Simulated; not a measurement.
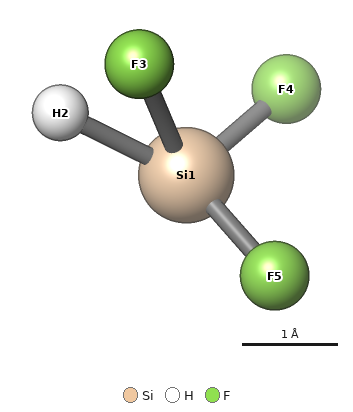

*The structure as given in the input (ball-and-stick view, seen at a tilt; atoms are numbered from 1 in the order of the input).*

Bond lengths as drawn: F–Si 1.61 to 1.88 Å and H–Si 1.64 Å.

# Molecular dynamics of SiHF$_{3}$ (part 1 of 3)

System: SiHF$_{3}$.
Method: RKS PBE0-D4/def2-SVP.

It belongs to a series of runs on one base structure; here: dynamics from the highest image of the converged band. Figures and captions count atoms from 1; the log counts them from 0 in places.

**Input**
```yaml
crystal:
  periodic: [false, false, false]
  atoms:
    - { symbol: Si, position_ang: [-0.285972, 7.0e-06, 0.310479] }
    - { symbol: H, position_ang: [0.949818, -2.8e-05, 1.386658] }
    - { symbol: F, position_ang: [1.59707, 1.0e-05, 0.381434] }
    - { symbol: F, position_ang: [-0.570142, 1.270086, -0.642727] }
    - { symbol: F, position_ang: [-0.570073, -1.270076, -0.642743] }
basis:
  gaussian: { orbitals: def2-SVP }
hamiltonian:
  xc: pbe0
  dispersion: d4
md:
  timestep: 0.5
  n_steps: 200
  ensemble: nve
  temperature: 100.0
  initial_velocities: maxwell_boltzmann
  seed: 10718
```

Machine: 1 thread of Intel Xeon (Sapphire Rapids), 192 GiB of memory available, shared host.

Command:
```bash
dft run input.yaml --threads 1 --pin off --max-ram 2048MiB --backend cpu --events-out ev --progress --plain --runs-dir out
```

**The program's output**
```
Engine: dft, x86_64-unknown-linux-gnu
Functional definition: PBE0
  parameter a = 0.25
  parameter kappa = 0.804
  parameter beta = 0.06672455060314922
  exchange = (1 - a)*pbe_x(kappa = kappa, mu = beta*pi^2/3) + a*exact_x
  correlation = pbe_c(beta = beta)
644 factors; integrals over basis functions are off by at most 4.0e-4 eV
mean field evaluation 1: about -16022.5027 eV, gradient 4.5e1 eV
mean field evaluation 2: about -16017.2687 eV, gradient 7.4e1 eV
mean field evaluation 4: about -16025.6899 eV, gradient 2.5e0 eV
mean field evaluation 8: about -16025.7103 eV, gradient 3.2e-2 eV
mean field -16025.71032599 eV, -588.9339918636 hartree, gradient 4.0e-5 eV, S^2 0.000000; 0 other end points of the search recorded, 0 dependent functions left out
the calculation of the forces begins
reference -16025.71034521 eV, -588.9339925700 hartree; 21, 21 occupied and 44, 44 virtual orbitals, 644 factors
md step     0: t =     0.00 fs  T =   100.0 K  F+E_penalty+E_count = -16025.76811098 eV  E_kin = 0.038778 eV  conserved = -16025.72933298 eV  (24 SCF iters)
these checks for a lower state are left out or cut short: starts, cluster_reference, orbital_swaps, neighbouring_geometries, increment
644 factors; integrals over basis functions are off by at most 4.0e-4 eV
mean field evaluation 16: about -16025.7098 eV, gradient 3.0e-1 eV
mean field -16025.71000508 eV, -588.9339800703 hartree, gradient 1.9e-5 eV, S^2 0.000000; 0 other end points of the search recorded, 0 dependent functions left out
the calculation of the forces begins
reference -16025.71002430 eV, -588.9339807764 hartree; 21, 21 occupied and 44, 44 virtual orbitals, 644 factors
md step     1: t =     0.50 fs  T =    99.2 K  F+E_penalty+E_count = -16025.76778448 eV  E_kin = 0.038453 eV  conserved = -16025.72933122 eV  (24 SCF iters)
[... from here on the SCF iterations and repeated set-up lines of each step are left out, up to the last step ...]
md step     2: t =     1.00 fs  T =    96.7 K  F+E_penalty+E_count = -16025.76683170 eV  E_kin = 0.037505 eV  conserved = -16025.72932634 eV  (24 SCF iters)
md step     3: t =     1.50 fs  T =    92.9 K  F+E_penalty+E_count = -16025.76532985 eV  E_kin = 0.036011 eV  conserved = -16025.72931894 eV  (24 SCF iters)
md step     4: t =     2.00 fs  T =    87.9 K  F+E_penalty+E_count = -16025.76339654 eV  E_kin = 0.034087 eV  conserved = -16025.72930980 eV  (24 SCF iters)
md step     5: t =     2.50 fs  T =    82.2 K  F+E_penalty+E_count = -16025.76117710 eV  E_kin = 0.031877 eV  conserved = -16025.72929984 eV  (24 SCF iters)
md step     6: t =     3.00 fs  T =    76.2 K  F+E_penalty+E_count = -16025.75882986 eV  E_kin = 0.029540 eV  conserved = -16025.72928970 eV  (24 SCF iters)
md step     7: t =     3.50 fs  T =    70.2 K  F+E_penalty+E_count = -16025.75651281 eV  E_kin = 0.027232 eV  conserved = -16025.72928073 eV  (24 SCF iters)
md step     8: t =     4.00 fs  T =    64.7 K  F+E_penalty+E_count = -16025.75436888 eV  E_kin = 0.025096 eV  conserved = -16025.72927329 eV  (24 SCF iters)
md step     9: t =     4.50 fs  T =    60.0 K  F+E_penalty+E_count = -16025.75251626 eV  E_kin = 0.023249 eV  conserved = -16025.72926727 eV  (24 SCF iters)
md step    10: t =     5.00 fs  T =    56.2 K  F+E_penalty+E_count = -16025.75104343 eV  E_kin = 0.021780 eV  conserved = -16025.72926391 eV  (24 SCF iters)
md step    11: t =     5.50 fs  T =    53.5 K  F+E_penalty+E_count = -16025.75000324 eV  E_kin = 0.020741 eV  conserved = -16025.72926260 eV  (24 SCF iters)
md step    12: t =     6.00 fs  T =    52.0 K  F+E_penalty+E_count = -16025.74941677 eV  E_kin = 0.020154 eV  conserved = -16025.72926297 eV  (24 SCF iters)
md step    13: t =     6.50 fs  T =    51.6 K  F+E_penalty+E_count = -16025.74927862 eV  E_kin = 0.020014 eV  conserved = -16025.72926444 eV  (24 SCF iters)
md step    14: t =     7.00 fs  T =    52.4 K  F+E_penalty+E_count = -16025.74956653 eV  E_kin = 0.020300 eV  conserved = -16025.72926623 eV  (24 SCF iters)
md step    15: t =     7.50 fs  T =    54.1 K  F+E_penalty+E_count = -16025.75025403 eV  E_kin = 0.020987 eV  conserved = -16025.72926749 eV  (24 SCF iters)
md step    16: t =     8.00 fs  T =    56.9 K  F+E_penalty+E_count = -16025.75132450 eV  E_kin = 0.022057 eV  conserved = -16025.72926707 eV  (29 SCF iters)
md step    17: t =     8.50 fs  T =    60.7 K  F+E_penalty+E_count = -16025.75278647 eV  E_kin = 0.023522 eV  conserved = -16025.72926438 eV  (29 SCF iters)
md step    18: t =     9.00 fs  T =    65.6 K  F+E_penalty+E_count = -16025.75468645 eV  E_kin = 0.025427 eV  conserved = -16025.72925933 eV  (29 SCF iters)
md step    19: t =     9.50 fs  T =    71.9 K  F+E_penalty+E_count = -16025.75711723 eV  E_kin = 0.027866 eV  conserved = -16025.72925143 eV  (25 SCF iters)
md step    20: t =    10.00 fs  T =    79.9 K  F+E_penalty+E_count = -16025.76022251 eV  E_kin = 0.030981 eV  conserved = -16025.72924103 eV  (29 SCF iters)
md step    21: t =    10.50 fs  T =    90.2 K  F+E_penalty+E_count = -16025.76419276 eV  E_kin = 0.034964 eV  conserved = -16025.72922904 eV  (29 SCF iters)
md step    22: t =    11.00 fs  T =   103.2 K  F+E_penalty+E_count = -16025.76925296 eV  E_kin = 0.040036 eV  conserved = -16025.72921695 eV  (29 SCF iters)
md step    23: t =    11.50 fs  T =   119.7 K  F+E_penalty+E_count = -16025.77564197 eV  E_kin = 0.046435 eV  conserved = -16025.72920668 eV  (29 SCF iters)
md step    24: t =    12.00 fs  T =   140.2 K  F+E_penalty+E_count = -16025.78358492 eV  E_kin = 0.054384 eV  conserved = -16025.72920043 eV  (29 SCF iters)
md step    25: t =    12.50 fs  T =   165.2 K  F+E_penalty+E_count = -16025.79326226 eV  E_kin = 0.064062 eV  conserved = -16025.72920015 eV  (29 SCF iters)
md step    26: t =    13.00 fs  T =   194.9 K  F+E_penalty+E_count = -16025.80478147 eV  E_kin = 0.075574 eV  conserved = -16025.72920708 eV  (28 SCF iters)
md step    27: t =    13.50 fs  T =   229.4 K  F+E_penalty+E_count = -16025.81815979 eV  E_kin = 0.088939 eV  conserved = -16025.72922111 eV  (28 SCF iters)
md step    28: t =    14.00 fs  T =   268.4 K  F+E_penalty+E_count = -16025.83332721 eV  E_kin = 0.104088 eV  conserved = -16025.72923923 eV  (29 SCF iters)
md step    29: t =    14.50 fs  T =   311.8 K  F+E_penalty+E_count = -16025.85016081 eV  E_kin = 0.120904 eV  conserved = -16025.72925685 eV  (28 SCF iters)
md step    30: t =    15.00 fs  T =   359.2 K  F+E_penalty+E_count = -16025.86854508 eV  E_kin = 0.139277 eV  conserved = -16025.72926849 eV  (29 SCF iters)
md step    31: t =    15.50 fs  T =   410.5 K  F+E_penalty+E_count = -16025.88844072 eV  E_kin = 0.159170 eV  conserved = -16025.72927032 eV  (28 SCF iters)
md step    32: t =    16.00 fs  T =   465.9 K  F+E_penalty+E_count = -16025.90992093 eV  E_kin = 0.180656 eV  conserved = -16025.72926458 eV  (28 SCF iters)
md step    33: t =    16.50 fs  T =   525.7 K  F+E_penalty+E_count = -16025.93312171 eV  E_kin = 0.203861 eV  conserved = -16025.72926089 eV  (28 SCF iters)
md step    34: t =    17.00 fs  T =   590.1 K  F+E_penalty+E_count = -16025.95808642 eV  E_kin = 0.228812 eV  conserved = -16025.72927490 eV  (28 SCF iters)
md step    35: t =    17.50 fs  T =   658.2 K  F+E_penalty+E_count = -16025.98454641 eV  E_kin = 0.255226 eV  conserved = -16025.72931995 eV  (28 SCF iters)
md step    36: t =    18.00 fs  T =   728.2 K  F+E_penalty+E_count = -16026.01175905 eV  E_kin = 0.282366 eV  conserved = -16025.72939298 eV  (27 SCF iters, 3 dispersion substeps)
md step    37: t =    18.50 fs  T =   797.0 K  F+E_penalty+E_count = -16026.03855367 eV  E_kin = 0.309080 eV  conserved = -16025.72947411 eV  (25 SCF iters, 3 dispersion substeps)
md step    38: t =    19.00 fs  T =   861.7 K  F+E_penalty+E_count = -16026.06366966 eV  E_kin = 0.334135 eV  conserved = -16025.72953464 eV  (27 SCF iters, 3 dispersion substeps)
md step    39: t =    19.50 fs  T =   919.8 K  F+E_penalty+E_count = -16026.08623125 eV  E_kin = 0.356680 eV  conserved = -16025.72955165 eV  (27 SCF iters, 3 dispersion substeps)
md step    40: t =    20.00 fs  T =   971.1 K  F+E_penalty+E_count = -16026.10608895 eV  E_kin = 0.376570 eV  conserved = -16025.72951862 eV  (28 SCF iters, 3 dispersion substeps)
md step    41: t =    20.50 fs  T =  1017.2 K  F+E_penalty+E_count = -16026.12388903 eV  E_kin = 0.394441 eV  conserved = -16025.72944779 eV  (28 SCF iters, 3 dispersion substeps)
md step    42: t =    21.00 fs  T =  1061.2 K  F+E_penalty+E_count = -16026.14086250 eV  E_kin = 0.411498 eV  conserved = -16025.72936476 eV  (27 SCF iters, 3 dispersion substeps)
md step    43: t =    21.50 fs  T =  1106.6 K  F+E_penalty+E_count = -16026.15841225 eV  E_kin = 0.429113 eV  conserved = -16025.72929928 eV  (28 SCF iters, 3 dispersion substeps)
md step    44: t =    22.00 fs  T =  1156.2 K  F+E_penalty+E_count = -16026.17763400 eV  E_kin = 0.448358 eV  conserved = -16025.72927622 eV  (28 SCF iters, 3 dispersion substeps)
md step    45: t =    22.50 fs  T =  1211.0 K  F+E_penalty+E_count = -16026.19891664 eV  E_kin = 0.469609 eV  conserved = -16025.72930735 eV  (27 SCF iters, 3 dispersion substeps)
md step    46: t =    23.00 fs  T =  1269.7 K  F+E_penalty+E_count = -16026.22175178 eV  E_kin = 0.492366 eV  conserved = -16025.72938543 eV  (27 SCF iters, 3 dispersion substeps)
md step    47: t =    23.50 fs  T =  1329.0 K  F+E_penalty+E_count = -16026.24484926 eV  E_kin = 0.515368 eV  conserved = -16025.72948174 eV  (27 SCF iters, 3 dispersion substeps)
md step    48: t =    24.00 fs  T =  1384.9 K  F+E_penalty+E_count = -16026.26659114 eV  E_kin = 0.537040 eV  conserved = -16025.72955137 eV  (28 SCF iters, 3 dispersion substeps)
md step    49: t =    24.50 fs  T =  1434.3 K  F+E_penalty+E_count = -16026.28572950 eV  E_kin = 0.556178 eV  conserved = -16025.72955168 eV  (27 SCF iters, 3 dispersion substeps)
md step    50: t =    25.00 fs  T =  1476.5 K  F+E_penalty+E_count = -16026.30204311 eV  E_kin = 0.572573 eV  conserved = -16025.72946986 eV  (28 SCF iters, 3 dispersion substeps)
md step    51: t =    25.50 fs  T =  1514.2 K  F+E_penalty+E_count = -16026.31653827 eV  E_kin = 0.587195 eV  conserved = -16025.72934336 eV  (27 SCF iters, 3 dispersion substeps)
md step    52: t =    26.00 fs  T =  1551.6 K  F+E_penalty+E_count = -16026.33090810 eV  E_kin = 0.601660 eV  conserved = -16025.72924780 eV  (27 SCF iters, 3 dispersion substeps)
md step    53: t =    26.50 fs  T =  1591.6 K  F+E_penalty+E_count = -16026.34644709 eV  E_kin = 0.617201 eV  conserved = -16025.72924652 eV  (27 SCF iters, 3 dispersion substeps)
md step    54: t =    27.00 fs  T =  1634.4 K  F+E_penalty+E_count = -16026.36314433 eV  E_kin = 0.633803 eV  conserved = -16025.72934178 eV  (27 SCF iters, 3 dispersion substeps)
md step    55: t =    27.50 fs  T =  1676.7 K  F+E_penalty+E_count = -16026.37966293 eV  E_kin = 0.650192 eV  conserved = -16025.72947094 eV  (27 SCF iters, 3 dispersion substeps)
md step    56: t =    28.00 fs  T =  1714.1 K  F+E_penalty+E_count = -16026.39424415 eV  E_kin = 0.664689 eV  conserved = -16025.72955514 eV  (25 SCF iters, 3 dispersion substeps)
md step    57: t =    28.50 fs  T =  1744.0 K  F+E_penalty+E_count = -16026.40584785 eV  E_kin = 0.676296 eV  conserved = -16025.72955186 eV  (28 SCF iters, 3 dispersion substeps)
md step    58: t =    29.00 fs  T =  1767.2 K  F+E_penalty+E_count = -16026.41476476 eV  E_kin = 0.685292 eV  conserved = -16025.72947282 eV  (28 SCF iters, 3 dispersion substeps)
md step    59: t =    29.50 fs  T =  1787.3 K  F+E_penalty+E_count = -16026.42242878 eV  E_kin = 0.693064 eV  conserved = -16025.72936455 eV  (28 SCF iters, 3 dispersion substeps)
md step    60: t =    30.00 fs  T =  1808.8 K  F+E_penalty+E_count = -16026.43068233 eV  E_kin = 0.701402 eV  conserved = -16025.72928042 eV  (28 SCF iters, 3 dispersion substeps)
md step    61: t =    30.50 fs  T =  1835.2 K  F+E_penalty+E_count = -16026.44092555 eV  E_kin = 0.711666 eV  conserved = -16025.72925934 eV  (27 SCF iters, 3 dispersion substeps)
md step    62: t =    31.00 fs  T =  1867.5 K  F+E_penalty+E_count = -16026.45349667 eV  E_kin = 0.724182 eV  conserved = -16025.72931427 eV  (28 SCF iters, 3 dispersion substeps)
md step    63: t =    31.50 fs  T =  1903.3 K  F+E_penalty+E_count = -16026.46747362 eV  E_kin = 0.738047 eV  conserved = -16025.72942707 eV  (28 SCF iters, 3 dispersion substeps)
md step    64: t =    32.00 fs  T =  1937.7 K  F+E_penalty+E_count = -16026.48096864 eV  E_kin = 0.751416 eV  conserved = -16025.72955295 eV  (28 SCF iters, 3 dispersion substeps)
md step    65: t =    32.50 fs  T =  1965.6 K  F+E_penalty+E_count = -16026.49186372 eV  E_kin = 0.762233 eV  conserved = -16025.72963035 eV  (27 SCF iters, 3 dispersion substeps)
md step    66: t =    33.00 fs  T =  1983.5 K  F+E_penalty+E_count = -16026.49878218 eV  E_kin = 0.769173 eV  conserved = -16025.72960951 eV  (28 SCF iters, 3 dispersion substeps)
md step    67: t =    33.50 fs  T =  1991.8 K  F+E_penalty+E_count = -16026.50185659 eV  E_kin = 0.772368 eV  conserved = -16025.72948856 eV  (28 SCF iters, 3 dispersion substeps)
md step    68: t =    34.00 fs  T =  1994.5 K  F+E_penalty+E_count = -16026.50275384 eV  E_kin = 0.773423 eV  conserved = -16025.72933123 eV  (28 SCF iters, 3 dispersion substeps)
md step    69: t =    34.50 fs  T =  1997.2 K  F+E_penalty+E_count = -16026.50371661 eV  E_kin = 0.774480 eV  conserved = -16025.72923710 eV  (27 SCF iters, 3 dispersion substeps)
md step    70: t =    35.00 fs  T =  2003.3 K  F+E_penalty+E_count = -16026.50609778 eV  E_kin = 0.776829 eV  conserved = -16025.72926865 eV  (28 SCF iters, 3 dispersion substeps)
md step    71: t =    35.50 fs  T =  2011.6 K  F+E_penalty+E_count = -16026.50944464 eV  E_kin = 0.780045 eV  conserved = -16025.72939965 eV  (28 SCF iters, 3 dispersion substeps)
md step    72: t =    36.00 fs  T =  2017.5 K  F+E_penalty+E_count = -16026.51187564 eV  E_kin = 0.782339 eV  conserved = -16025.72953712 eV  (27 SCF iters, 3 dispersion substeps)
md step    73: t =    36.50 fs  T =  2016.2 K  F+E_penalty+E_count = -16026.51143888 eV  E_kin = 0.781845 eV  conserved = -16025.72959419 eV  (28 SCF iters, 3 dispersion substeps)
md step    74: t =    37.00 fs  T =  2005.9 K  F+E_penalty+E_count = -16026.50740100 eV  E_kin = 0.777856 eV  conserved = -16025.72954486 eV  (26 SCF iters, 3 dispersion substeps)
md step    75: t =    37.50 fs  T =  1988.8 K  F+E_penalty+E_count = -16026.50064961 eV  E_kin = 0.771225 eV  conserved = -16025.72942449 eV  (27 SCF iters, 3 dispersion substeps)
md step    76: t =    38.00 fs  T =  1969.8 K  F+E_penalty+E_count = -16026.49315940 eV  E_kin = 0.763863 eV  conserved = -16025.72929667 eV  (28 SCF iters, 3 dispersion substeps)
md step    77: t =    38.50 fs  T =  1954.1 K  F+E_penalty+E_count = -16026.48699943 eV  E_kin = 0.757780 eV  conserved = -16025.72921950 eV  (28 SCF iters, 3 dispersion substeps)
md step    78: t =    39.00 fs  T =  1944.9 K  F+E_penalty+E_count = -16026.48341247 eV  E_kin = 0.754188 eV  conserved = -16025.72922456 eV  (28 SCF iters, 3 dispersion substeps)
md step    79: t =    39.50 fs  T =  1941.8 K  F+E_penalty+E_count = -16026.48230909 eV  E_kin = 0.753000 eV  conserved = -16025.72930907 eV  (28 SCF iters, 3 dispersion substeps)
md step    80: t =    40.00 fs  T =  1941.5 K  F+E_penalty+E_count = -16026.48231984 eV  E_kin = 0.752885 eV  conserved = -16025.72943525 eV  (27 SCF iters, 3 dispersion substeps)
md step    81: t =    40.50 fs  T =  1938.9 K  F+E_penalty+E_count = -16026.48140745 eV  E_kin = 0.751868 eV  conserved = -16025.72953967 eV  (28 SCF iters, 3 dispersion substeps)
md step    82: t =    41.00 fs  T =  1929.7 K  F+E_penalty+E_count = -16026.47787571 eV  E_kin = 0.748318 eV  conserved = -16025.72955744 eV  (28 SCF iters, 3 dispersion substeps)
md step    83: t =    41.50 fs  T =  1913.2 K  F+E_penalty+E_count = -16026.47137532 eV  E_kin = 0.741915 eV  conserved = -16025.72946081 eV  (28 SCF iters, 3 dispersion substeps)
md step    84: t =    42.00 fs  T =  1892.9 K  F+E_penalty+E_count = -16026.46330444 eV  E_kin = 0.734011 eV  conserved = -16025.72929345 eV  (28 SCF iters, 3 dispersion substeps)
md step    85: t =    42.50 fs  T =  1874.7 K  F+E_penalty+E_count = -16026.45613062 eV  E_kin = 0.726973 eV  conserved = -16025.72915799 eV  (28 SCF iters, 3 dispersion substeps)
md step    86: t =    43.00 fs  T =  1863.7 K  F+E_penalty+E_count = -16026.45185221 eV  E_kin = 0.722706 eV  conserved = -16025.72914636 eV  (28 SCF iters, 3 dispersion substeps)
md step    87: t =    43.50 fs  T =  1860.3 K  F+E_penalty+E_count = -16026.45064205 eV  E_kin = 0.721378 eV  conserved = -16025.72926392 eV  (28 SCF iters, 3 dispersion substeps)
md step    88: t =    44.00 fs  T =  1860.2 K  F+E_penalty+E_count = -16026.45076818 eV  E_kin = 0.721344 eV  conserved = -16025.72942442 eV  (29 SCF iters, 3 dispersion substeps)
md step    89: t =    44.50 fs  T =  1857.6 K  F+E_penalty+E_count = -16026.44986586 eV  E_kin = 0.720340 eV  conserved = -16025.72952619 eV  (29 SCF iters, 3 dispersion substeps)
md step    90: t =    45.00 fs  T =  1849.0 K  F+E_penalty+E_count = -16026.44650252 eV  E_kin = 0.716993 eV  conserved = -16025.72950967 eV  (29 SCF iters, 3 dispersion substeps)
md step    91: t =    45.50 fs  T =  1835.0 K  F+E_penalty+E_count = -16026.44099158 eV  E_kin = 0.711590 eV  conserved = -16025.72940187 eV  (29 SCF iters, 3 dispersion substeps)
md step    92: t =    46.00 fs  T =  1820.1 K  F+E_penalty+E_count = -16026.43505308 eV  E_kin = 0.705785 eV  conserved = -16025.72926811 eV  (28 SCF iters, 3 dispersion substeps)
md step    93: t =    46.50 fs  T =  1809.4 K  F+E_penalty+E_count = -16026.43081343 eV  E_kin = 0.701638 eV  conserved = -16025.72917578 eV  (26 SCF iters, 3 dispersion substeps)
md step    94: t =    47.00 fs  T =  1806.6 K  F+E_penalty+E_count = -16026.42974149 eV  E_kin = 0.700574 eV  conserved = -16025.72916708 eV  (29 SCF iters, 3 dispersion substeps)
md step    95: t =    47.50 fs  T =  1812.2 K  F+E_penalty+E_count = -16026.43197070 eV  E_kin = 0.702723 eV  conserved = -16025.72924768 eV  (28 SCF iters, 3 dispersion substeps)
md step    96: t =    48.00 fs  T =  1822.7 K  F+E_penalty+E_count = -16026.43621068 eV  E_kin = 0.706826 eV  conserved = -16025.72938481 eV  (27 SCF iters, 3 dispersion substeps)
md step    97: t =    48.50 fs  T =  1832.9 K  F+E_penalty+E_count = -16026.44027793 eV  E_kin = 0.710763 eV  conserved = -16025.72951500 eV  (28 SCF iters, 3 dispersion substeps)
md step    98: t =    49.00 fs  T =  1837.5 K  F+E_penalty+E_count = -16026.44210635 eV  E_kin = 0.712540 eV  conserved = -16025.72956653 eV  (29 SCF iters, 3 dispersion substeps)
md step    99: t =    49.50 fs  T =  1834.4 K  F+E_penalty+E_count = -16026.44085849 eV  E_kin = 0.711359 eV  conserved = -16025.72949922 eV  (29 SCF iters, 3 dispersion substeps)
md step   100: t =    50.00 fs  T =  1826.2 K  F+E_penalty+E_count = -16026.43751502 eV  E_kin = 0.708171 eV  conserved = -16025.72934437 eV  (29 SCF iters, 3 dispersion substeps)
md step   101: t =    50.50 fs  T =  1818.5 K  F+E_penalty+E_count = -16026.43437235 eV  E_kin = 0.705169 eV  conserved = -16025.72920287 eV  (28 SCF iters, 3 dispersion substeps)
md step   102: t =    51.00 fs  T =  1816.3 K  F+E_penalty+E_count = -16026.43352115 eV  E_kin = 0.704342 eV  conserved = -16025.72917896 eV  (29 SCF iters, 3 dispersion substeps)
md step   103: t =    51.50 fs  T =  1820.6 K  F+E_penalty+E_count = -16026.43530515 eV  E_kin = 0.706010 eV  conserved = -16025.72929470 eV  (28 SCF iters, 3 dispersion substeps)
md step   104: t =    52.00 fs  T =  1827.1 K  F+E_penalty+E_count = -16026.43799980 eV  E_kin = 0.708531 eV  conserved = -16025.72946925 eV  (29 SCF iters, 3 dispersion substeps)
md step   105: t =    52.50 fs  T =  1829.4 K  F+E_penalty+E_count = -16026.43899538 eV  E_kin = 0.709406 eV  conserved = -16025.72958943 eV  (28 SCF iters, 3 dispersion substeps)
```

The PBE0-D4/def2-SVP dynamics run behind this (5 atoms in its input) took 3.9 min of wall time on one thread of Intel Xeon Platinum 8488C (Sapphire Rapids). The machine was shared with other jobs. The program was a development build.
